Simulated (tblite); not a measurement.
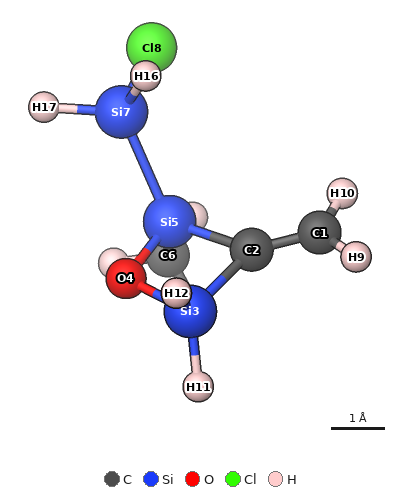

The structure as given in the input (ball-and-stick view, seen at a tilt; atoms are numbered from 1 in the order of the input). Bond lengths as drawn: Cl–Si 2.03 Å, C–C 1.32 Å, C–H 1.08 to 1.09 Å, C–Si 1.90 to 1.91 Å, H–Si 1.45 to 1.47 Å, O–Si 1.66 to 1.68 Å and Si–Si 2.30 Å.

**Frequency calculation of C$_{3}$H$_{9}$ClOSi$_{3}$**

C$_{3}$H$_{9}$ClOSi$_{3}$, SMILES C=C1[SiH2]O[Si@@]1(C)[SiH2]Cl, computed with GFN2-xTB harmonic vibrations, gas phase (tblite 0.8.0).

It belongs to a series of runs on one base structure; here: SiH2 inserted into a Si-Cl bond.

## Input
```
{"job": {"kind": "ir", "xc": "GFN2-xTB", "basis": "xTB"}, "charge": 0, "multiplicity": 1}
C     -2.400643    -0.477244     0.614734
C     -1.408727     0.068874    -0.066433
Si    -1.220755     1.396429    -1.413048
O      0.411020     1.155441    -1.266296
Si     0.499699    -0.065822    -0.110261
C      1.148897    -1.664885    -0.908891
Si     1.713604     0.792556     1.640868
Cl     2.292895    -0.765885     2.803625
H     -3.432701    -0.202079     0.446502
H     -2.237491    -1.229668     1.373840
H     -1.650028     1.021578    -2.751616
H     -1.524644     2.763125    -1.018726
H      2.113271    -1.492755    -1.379030
H      1.280369    -2.438912    -0.159633
H      0.470455    -2.041353    -1.669604
H      0.982873     1.690746     2.544778
H      2.954908     1.501883     1.309283
```

The first line tells a small driver script what to run in tblite; the rest is the geometry in Å.

Hardware: 1 CPU thread, shared host.

Launch command:
```bash
OMP_NUM_THREADS=1 python <driver script> task.json out
```

## The program's output
```
mode    cm-1     km/mol
  1      22.7      1.23
  2      55.7      0.53
  3      71.2      0.08
  4      86.6      1.68
  5      96.8      0.25
  6     126.7      2.79
  7     148.5      0.11
  8     187.7      8.85
  9     264.0      5.89
 10     286.6     20.35
 11     355.2      4.22
 12     383.9     15.55
 13     448.2     31.44
 14     477.8     83.81
 15     509.3      8.50
 16     542.9     40.60
 17     563.1     96.11
 18     569.1      7.37
 19     624.1    126.52
 20     645.8     39.63
 21     675.1    527.74
 22     691.7     78.32
 23     732.1    158.89
 24     757.6     52.96
 25     782.0    303.48
 26     790.7     65.93
 27     802.5    339.52
 28     819.7    256.15
 29     833.7    118.86
 30     921.9     26.26
 31    1078.0      0.46
 32    1358.0     16.79
 33    1422.3      0.97
 34    1469.6      2.57
 35    1473.1      0.55
 36    1696.2     14.75
 37    2181.7    292.55
 38    2213.7    116.77
 39    2310.8    482.78
 40    2325.7    231.35
 41    3029.7     10.45
 42    3031.2     15.65
 43    3042.9     47.46
 44    3050.0     17.05
 45    3053.7     56.24
```

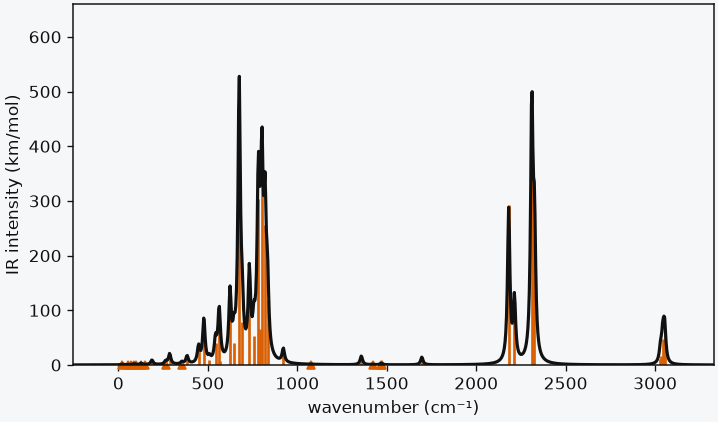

Harmonic infrared spectrum, unscaled: sticks (degenerate modes added up, dark ones marked on the axis) with a Lorentzian envelope of 16 cm⁻¹ full width, scaled to the tallest stick. 45 modes from 23 to 3054 cm⁻¹, none imaginary. The strongest line is at 675 cm⁻¹ (528 km/mol).

## Summary

```tsv
quantity	value
outcome	converged
total energy	−677.0106 eV
zero-point energy	67.2030 kcal/mol
wall time	1.6 s
peak memory	0.18 GiB
```

Hardware used: one thread of Intel Xeon at 2.7 GHz. The machine was shared with other jobs.
